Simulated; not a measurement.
**A two-dimensional sheet of WSe₂ of the 1H type: a line through an energy map**

How does the energy of a two-dimensional sheet of WSe₂ of the 1H type (3 atoms in the cell) vary with thickness: height of Se2 above Se3, all heights scaled alike, at lattice constant a of the sheet (both vectors scaled alike) = 3.154 Å?

Method: DFT PBE+D3(BJ), scalar-relativistic, plane waves, PAW.

20 further runs of the same task are left out: 20 set aside as unsound or not needed.

## 1. The system as given

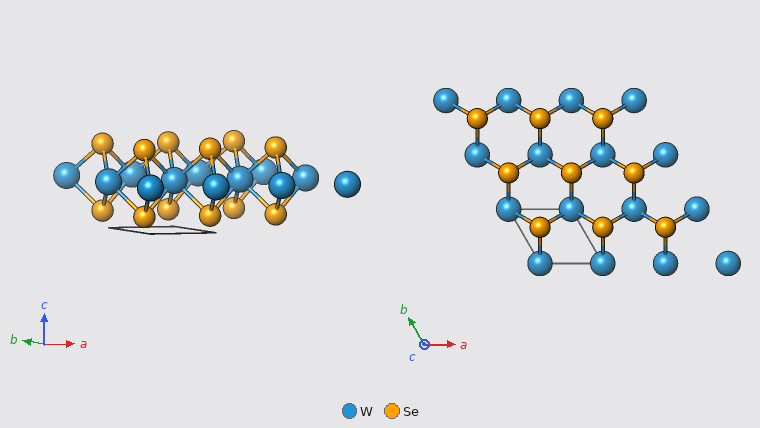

Start, viewed from the side (left, normal up) and from above (right); tungsten blue, selenium orange; 3×3 surface cells (two deep in side views), with atoms on the cell's edges repeated; the outline under the slab is one cell, and the vacuum is left out.

Coordinates:

```
CELL_PARAMETERS angstrom
3.15400 0.00000 0.00000
-1.57700 2.73144 0.00000
0.00000 0.00000 32.00000
ATOMIC_POSITIONS crystal
W 0.00000 0.00000 0.50000
Se 0.33333 0.66667 0.54991
Se 0.33333 0.66667 0.45009
```

This is the geometry of the first run shown, built on a cell relaxed beforehand with the same method.

## 2. The scan

Atoms count from 1 in the order of the input.

The lattice constant and the thickness of a sheet are varied, nothing relaxed.

- lattice constant a of the sheet (both vectors scaled alike): 7 values from 3.154 to 3.417 Å
- thickness: height of Se2 above Se3, all heights scaled alike: 7 values from 3.194 to 3.544 Å

Nothing else is relaxed. Points are written as (first, second).

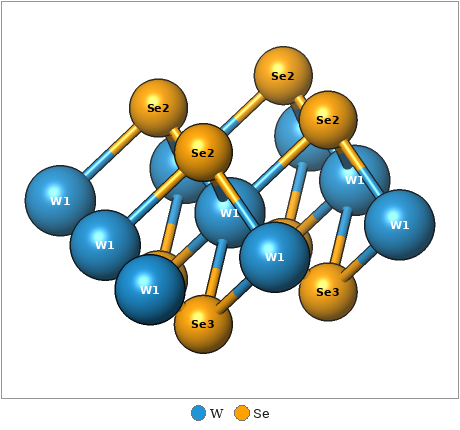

The geometry at (3.154 Å, 3.194 Å).

## 3. Point (3.154 Å, 3.194 Å)

The sheet is isolated along c: the input cuts the Coulomb interaction between periodic copies.

Input file input.yaml:

```yaml
crystal:
  lattice:
    - [3.154, 0.0, 0.0]
    - [-1.577, 2.7314441235, 0.0]
    - [0.0, 0.0, 32.0]
  atoms:
    - { symbol: W, position: [0.0, 0.0, 0.5] }
    - { symbol: Se, position: [0.3333333333, 0.6666666667, 0.54990625] }
    - { symbol: Se, position: [0.3333333333, 0.6666666667, 0.45009375] }
  periodic: [true, true, false]
basis:
  ecutwfc: 420
kpoints:
  mp_grid: { grid: [9, 9, 1] }
hamiltonian:
  xc: pbe
  pseudopotentials: { kind: paw, paw: { folder: soft_1 } }
  dispersion: d3bj
scf:
  occupations: { method: gaussian, width: 0.02 }
output:
  forces: true
  stress: true
  eigenvalues: true
```

The run is started by

```bash
> dft run input.yaml --threads 1 --pin off --max-ram 3072MiB --backend cpu --events-out ev --progress --plain --runs-dir out
```

Output:

```text
Warning: RAYON_NUM_THREADS=1 ignored (pool sized by the plan → 1); use --threads N
Engine: dft, aarch64-unknown-linux-gnu
Pseudopotentials: kind: paw
Pseudopotential: W, paw, valence charge 14, recommended cutoff 420 eV (normal), <dir>
Pseudopotential: Se, paw, valence charge 16, recommended cutoff 420 eV (normal), <dir>
Functional definition: PBE
  parameter kappa = 0.804
  parameter beta = 0.06672455060314922
  exchange = pbe_x(kappa = kappa, mu = beta*pi^2/3)
  correlation = pbe_c(beta = beta)
Crystal: 3 atoms, lattice volume = 275.679 Å³
Basis set: ecut = 420 eV, 5315 PW (Γ), exchange–correlation on 48×48×432 points (8 copies of the dense FFT grid, shifted against one another)
Bands: 28, of which v1, the nominal top of the filled ones, is band 23 counted from 1 (22 counted from 0)
Symmetry: 12 space group operations
Space group: P-6m2 (ITA 187), of the structure as read, at distance tolerance 6.5e-5 Å
k-points: 12 of 81 (time reversal used)
Non-local potential: W, projectors of the file, l = 0: 3, l = 1: 2, l = 2: 2, l = 3: 1
Non-local potential: Se, projectors of the file, l = 0: 2, l = 1: 2, l = 2: 3, l = 3: 1
PAW form: soft (Blöchl's): semilocal exchange-correlation on the pseudo side does not see the compensation charge
PAW one-centre angular grid: W, 590 points (default); XC on 64 Gauss nodes
PAW one-centre angular grid: Se, 590 points (default); XC on 64 Gauss nodes
Initial density: superposition of atomic densities (neutral atoms: chi_scale 0, normalization atom)
Initial wavefunctions: pseudopotential atomic-orbital guess
Functional: x = pbe(κ = 0.804, μ = 0.2195149727645171), c = pbe(β = 0.06672455060314922)
SCF iter   1: F=—  HF=-21326.640176 eV  |F-HF|=—  |Δ(HF+E_count)|=         —  Δρ=1.64e-2  dr2=1.67e0  ethr=3.10e-3  ⟨swp⟩=16.4  Hψ=2604  notcnv=0
preconditioner: auto → Resta (q_TF=auto, 2.024 Å⁻¹)  ε∞=1.9  [insulator: Δε(μ)=1.752 eV  Ē_g=9.894 eV  σ=0.020 eV  W_gap=1.00  n_scr=20 (ndim 8)  ℏωp=9.5 eV  f_vac=0.776  D(μ)=0.00/eV (n_scr^D=0)  ε∞_Penn≈1.9  vacuum switching on, ρ_ref=7.1e-3 e/Å³]
SCF iter   2: F=—  HF=-21326.329403 eV  |F-HF|=—  |Δ(HF+E_count)|=   3.11e-1  Δρ=1.11e-2  dr2=5.19e-1  ethr=3.10e-3  ⟨swp⟩=4.0  Hψ=702  notcnv=0  defer=12
SCF iter   3: F=—  HF=-21326.266215 eV  |F-HF|=—  |Δ(HF+E_count)|=   6.32e-2  Δρ=5.40e-3  dr2=2.02e-1  ethr=1.13e-3  ⟨swp⟩=4.0  Hψ=682  notcnv=0  defer=12
SCF iter   4: F=—  HF=-21326.234806 eV  |F-HF|=—  |Δ(HF+E_count)|=   3.14e-2  Δρ=1.88e-3  dr2=7.20e-3  ethr=4.38e-4  ⟨swp⟩=3.1  Hψ=553  notcnv=0  defer=12
SCF iter   5: F=—  HF=-21326.235414 eV  |F-HF|=—  |Δ(HF+E_count)|=   6.08e-4  Δρ=4.04e-4  dr2=2.45e-4  ethr=1.57e-5  ⟨swp⟩=3.6  Hψ=814  notcnv=0  defer=12
SCF iter   6: F=—  HF=-21326.235551 eV  |F-HF|=—  |Δ(HF+E_count)|=   1.37e-4  Δρ=1.43e-4  dr2=9.32e-5  ethr=5.33e-7  ⟨swp⟩=3.6  Hψ=777  notcnv=0  defer=12
SCF iter   7: F=—  HF=-21326.235492 eV  |F-HF|=—  |Δ(HF+E_count)|=   5.88e-5  Δρ=5.37e-5  dr2=1.44e-5  ethr=2.03e-7  ⟨swp⟩=3.2  Hψ=669  notcnv=0  defer=12
SCF iter   8: F=—  HF=-21326.235486 eV  |F-HF|=—  |Δ(HF+E_count)|=   5.57e-6  Δρ=9.66e-6  dr2=4.04e-7  ethr=3.14e-8  ⟨swp⟩=3.8  Hψ=812  notcnv=0  defer=12
SCF iter   9: F=-21326.235486 eV  HF=-21326.235486 eV  |F-HF|=4.63e-9  |Δ(HF+E_count)|=   3.16e-8  Δρ=1.82e-6  dr2=8.69e-9  ethr=2.17e-10  ⟨swp⟩=22.2  Hψ=2286  notcnv=0
SCF 1 converged in 9 iterations: F = -21326.235486 eV  dr2 = 8.69e-9
SCF converged after 9 iterations
Free energy (F): -21326.235486 eV
Harris-Foulkes:  -21326.235486 eV  (|F-HF|=4.63e-9)
Internal energy: -21326.235486 eV  (E = F + TS)
E sigma→0 (E₀):  -21326.235486 eV
Fermi energy:    -4.186775 eV
--- Per-component energies (eV) ---
  E_band       = -1662.638107
  E_kinetic    = 657.103503
  E_local      = -146981.133218  (includes V_loc(G=0)·N_el)
  E_nonlocal   = -734.558912
  E_hartree    = 73176.107794
  E_xc         = -443.439660
  E_vxc        = -419.473639  (∫ρ·V_xc dr)
  E_paw        = -12837.336193  (= ΣΔE_a)
  E_vpaw       = -536.780756  (= ΣTr[D̂ρ^β])
  E_aug_tail   = -0.000594  (compensation charges beyond the density's cutoff)
  E_ewald      = 65838.144019
  E_disp       = -1.122226  (pairwise vdW)
  E_smearing   = -0.000000  (= −TS)
  E_closure    = 0.000000  (closes the sum)
  Σ components = -21326.235486   (vs F -21326.235486, Δ=0.00e0)
--- Forces (eV/Å), atoms counted from 1 ---
  atom   1  W      0.00000000     0.00000000     0.00000000
  atom   2  Se    -0.00000000    -0.00000000     2.97913173
  atom   3  Se     0.00000000    -0.00000000    -2.97913173
  max |Σ_I F_I| component: 7.86e-17 eV/Å
--- 2D stress c σ (N/m, compression-positive) ---
       14.415506       0.000000       0.000000
        0.000000      14.415506       0.000000
        0.000000       0.000000       0.000000
  P = ½ c Tr σ = 14.4155 N/m
--- Band table (eV; the first three rows and the last of 12) ---
  k-point 0: bands = ["-78.7676", "-52.6793", "-52.6793", "-52.6779", "-52.6779", "-52.6382", "-52.6382", "-52.6358", "-52.6358", "-52.6216", "-52.6175", "-43.2005", "-42.9383", "-42.9383", "-20.7745", "-19.0888", "-11.9922", "-7.8310", "-7.8310", "-7.4683", "-6.4190", "-6.4190", "-5.5777", "-1.5991 (-1.5991°)", "-1.5991 (-1.5991°)", "-1.2205", "-1.2205", "-0.5589"]
  k-point 1: bands = ["-78.7652", "-52.6791", "-52.6783", "-52.6782", "-52.6770", "-52.6384", "-52.6384", "-52.6364", "-52.6359", "-52.6212", "-52.6170", "-43.1899", "-42.9858", "-42.9489", "-20.5460", "-18.9899", "-11.7251", "-8.3972", "-7.9964", "-7.6033", "-6.7744", "-6.2885", "-5.6243", "-2.1050", "-1.9842", "-1.5290 (-1.5290°)", "-1.2106", "-0.1731"]
  k-point 2: bands = ["-78.7593", "-52.6788", "-52.6785", "-52.6760", "-52.6748", "-52.6389", "-52.6388", "-52.6380", "-52.6361", "-52.6201", "-52.6158", "-43.1629", "-43.1045", "-42.9757", "-19.9148", "-18.7178", "-11.0944", "-9.5179", "-8.9647", "-7.4824", "-7.0088", "-6.6132", "-6.0458", "-2.8791", "-2.0807", "-1.9362", "-0.4989", "0.4978"]
  k-point 11: bands = ["-78.7451", "-52.6768", "-52.6739", "-52.6734", "-52.6732", "-52.6422", "-52.6400", "-52.6381", "-52.6375", "-52.6179", "-52.6130", "-43.2388", "-43.1855", "-43.0977", "-17.8448", "-17.8188", "-11.3372", "-10.9620", "-10.0527", "-9.0876", "-8.6810", "-7.5297", "-5.1539", "-3.2196", "-1.9992", "-0.8493", "1.0025", "1.2454"]
  ° read free of the cell's end (the report's vacuum.weakly_bound_levels)
```

Wall time 11 s (1 thread of Arm Neoverse V2, shared host); peak memory 0.44 GiB.

Read from this run: gap on the mesh 1.93 eV; ionisation potential 5.15 eV; electron affinity 3.22 eV.

## 4. The run at (3.154 Å, 3.252 Å)

Changes to input.yaml since step 3:

```diff
@@ -7,4 +7,4 @@
     - { symbol: W, position: [0.0, 0.0, 0.5] }
-    - { symbol: Se, position: [0.3333333333, 0.6666666667, 0.54990625] }
-    - { symbol: Se, position: [0.3333333333, 0.6666666667, 0.45009375] }
+    - { symbol: Se, position: [0.3333333333, 0.6666666667, 0.5508125] }
+    - { symbol: Se, position: [0.3333333333, 0.6666666667, 0.4491875] }
   periodic: [true, true, false]
```

The run is started by

```bash
> dft run input.yaml --threads 1 --pin off --max-ram 3072MiB --backend cpu --events-out ev --progress --plain --runs-dir out
```

Output:

```text
Warning: RAYON_NUM_THREADS=1 ignored (pool sized by the plan → 1); use --threads N
[... 9 set-up lines as earlier in the session ...]
Crystal: 3 atoms, lattice volume = 275.679 Å³
Basis set: ecut = 420 eV, 5315 PW (Γ), exchange–correlation on 48×48×432 points (8 copies of the dense FFT grid, shifted against one another)
Bands: 28, of which v1, the nominal top of the filled ones, is band 23 counted from 1 (22 counted from 0)
[... 2 set-up lines as earlier in the session ...]
k-points: 12 of 81 (time reversal used)
[... 8 set-up lines as earlier in the session ...]
SCF iter   1: F=—  HF=-21326.794996 eV  |F-HF|=—  |Δ(HF+E_count)|=         —  Δρ=1.63e-2  dr2=1.68e0  ethr=3.10e-3  ⟨swp⟩=16.7  Hψ=2556  notcnv=0
preconditioner: auto → Resta (q_TF=auto, 2.024 Å⁻¹)  ε∞=1.9  [insulator: Δε(μ)=1.850 eV  Ē_g=9.775 eV  σ=0.020 eV  W_gap=1.00  n_scr=20 (ndim 8)  ℏωp=9.5 eV  f_vac=0.774  D(μ)=0.00/eV (n_scr^D=0)  ε∞_Penn≈1.9  vacuum switching on, ρ_ref=6.9e-3 e/Å³]
SCF iter   2: F=—  HF=-21326.487577 eV  |F-HF|=—  |Δ(HF+E_count)|=   3.07e-1  Δρ=1.11e-2  dr2=5.55e-1  ethr=3.10e-3  ⟨swp⟩=4.0  Hψ=710  notcnv=0  defer=12
SCF iter   3: F=—  HF=-21326.423242 eV  |F-HF|=—  |Δ(HF+E_count)|=   6.43e-2  Δρ=5.56e-3  dr2=2.35e-1  ethr=1.21e-3  ⟨swp⟩=4.0  Hψ=689  notcnv=0  defer=12
SCF iter   4: F=—  HF=-21326.387070 eV  |F-HF|=—  |Δ(HF+E_count)|=   3.62e-2  Δρ=1.96e-3  dr2=8.18e-3  ethr=5.10e-4  ⟨swp⟩=3.0  Hψ=598  notcnv=0  defer=12
SCF iter   5: F=—  HF=-21326.387354 eV  |F-HF|=—  |Δ(HF+E_count)|=   2.84e-4  Δρ=3.96e-4  dr2=2.35e-4  ethr=1.78e-5  ⟨swp⟩=3.8  Hψ=787  notcnv=0  defer=12
SCF iter   6: F=—  HF=-21326.387496 eV  |F-HF|=—  |Δ(HF+E_count)|=   1.43e-4  Δρ=1.23e-4  dr2=5.62e-5  ethr=5.10e-7  ⟨swp⟩=3.4  Hψ=768  notcnv=0  defer=12
SCF iter   7: F=—  HF=-21326.387454 eV  |F-HF|=—  |Δ(HF+E_count)|=   4.21e-5  Δρ=4.85e-5  dr2=1.23e-5  ethr=1.22e-7  ⟨swp⟩=3.2  Hψ=690  notcnv=0  defer=12
SCF iter   8: F=—  HF=-21326.387450 eV  |F-HF|=—  |Δ(HF+E_count)|=   4.33e-6  Δρ=8.15e-6  dr2=1.98e-7  ethr=2.68e-8  ⟨swp⟩=4.0  Hψ=820  notcnv=0  defer=12
SCF iter   9: F=-21326.387450 eV  HF=-21326.387450 eV  |F-HF|=4.54e-9  |Δ(HF+E_count)|=   8.08e-9  Δρ=1.57e-6  dr2=8.54e-9  ethr=2.17e-10  ⟨swp⟩=21.7  Hψ=2267  notcnv=0
SCF 1 converged in 9 iterations: F = -21326.387450 eV  dr2 = 8.54e-9
SCF converged after 9 iterations
Free energy (F): -21326.387450 eV
Harris-Foulkes:  -21326.387450 eV  (|F-HF|=4.54e-9)
Internal energy: -21326.387450 eV  (E = F + TS)
E sigma→0 (E₀):  -21326.387450 eV
Fermi energy:    -4.129488 eV
--- Per-component energies (eV) ---
  E_band       = -1659.743261
  E_kinetic    = 655.144469
  E_local      = -146415.188708  (includes V_loc(G=0)·N_el)
  E_nonlocal   = -734.448505
  E_hartree    = 72895.136600
  E_xc         = -442.746728
  E_vxc        = -418.571336  (∫ρ·V_xc dr)
  E_paw        = -12837.363938  (= ΣΔE_a)
  E_vpaw       = -536.938111  (= ΣTr[D̂ρ^β])
  E_aug_tail   = -0.000586  (compensation charges beyond the density's cutoff)
  E_ewald      = 65554.195057
  E_disp       = -1.115109  (pairwise vdW)
  E_smearing   = -0.000000  (= −TS)
  E_closure    = -0.000000  (closes the sum)
  Σ components = -21326.387450   (vs F -21326.387450, Δ=0.00e0)
--- Forces (eV/Å), atoms counted from 1 ---
  atom   1  W      0.00000000     0.00000000     0.00000000
  atom   2  Se    -0.00000000    -0.00000000     2.26924787
  atom   3  Se     0.00000000    -0.00000000    -2.26924787
  max |Σ_I F_I| component: 9.25e-17 eV/Å
--- 2D stress c σ (N/m, compression-positive) ---
       12.631842       0.000000       0.000000
       -0.000000      12.631842       0.000000
        0.000000       0.000000       0.000000
  P = ½ c Tr σ = 12.6318 N/m
--- Band table (eV; the first three rows and the last of 12) ---
  k-point 0: bands = ["-78.7532", "-52.6317", "-52.6317", "-52.6306", "-52.6306", "-52.5931", "-52.5931", "-52.5911", "-52.5911", "-52.5777", "-52.5744", "-43.1685", "-42.9001", "-42.9001", "-20.6254", "-19.0592", "-11.8941", "-7.6140", "-7.6140", "-7.5186", "-6.2470", "-6.2470", "-5.6405", "-1.5718 (-1.5718°)", "-1.5718 (-1.5718°)", "-1.2714", "-1.2714", "-0.5718"]
  k-point 1: bands = ["-78.7509", "-52.6315", "-52.6308", "-52.6308", "-52.6297", "-52.5932", "-52.5932", "-52.5917", "-52.5912", "-52.5773", "-52.5740", "-43.1584", "-42.9466", "-42.9106", "-20.3997", "-18.9548", "-11.6235", "-8.1894", "-7.9647", "-7.3896", "-6.6020", "-6.2155", "-5.6700", "-2.1585", "-1.9679", "-1.5700 (-1.5700°)", "-1.2015", "-0.1883"]
  k-point 2: bands = ["-78.7451", "-52.6314", "-52.6311", "-52.6284", "-52.6275", "-52.5937", "-52.5937", "-52.5931", "-52.5914", "-52.5763", "-52.5728", "-43.1326", "-43.0625", "-42.9369", "-19.7746", "-18.6667", "-10.9724", "-9.3523", "-8.8777", "-7.3083", "-6.8085", "-6.6282", "-6.0397", "-2.9439", "-2.0963", "-1.9454", "-0.5365", "0.4835"]
  k-point 11: bands = ["-78.7311", "-52.6291", "-52.6265", "-52.6262", "-52.6260", "-52.5967", "-52.5950", "-52.5933", "-52.5927", "-52.5741", "-52.5701", "-43.1920", "-43.1443", "-43.0703", "-17.7151", "-17.7080", "-11.1837", "-10.8570", "-9.9411", "-8.9898", "-8.6574", "-7.5536", "-5.0903", "-3.0724", "-2.0962", "-0.9162", "0.9303", "1.1292"]
  ° read free of the cell's end (the report's vacuum.weakly_bound_levels)
```

Run time: 11 s. Hardware: 1 thread of Arm Neoverse V2, shared host; peak memory 0.43 GiB.

This gives gap on the mesh 1.92 eV; ionisation potential 5.09 eV; electron affinity 3.17 eV.

(Part 1 of 2 ends here.)
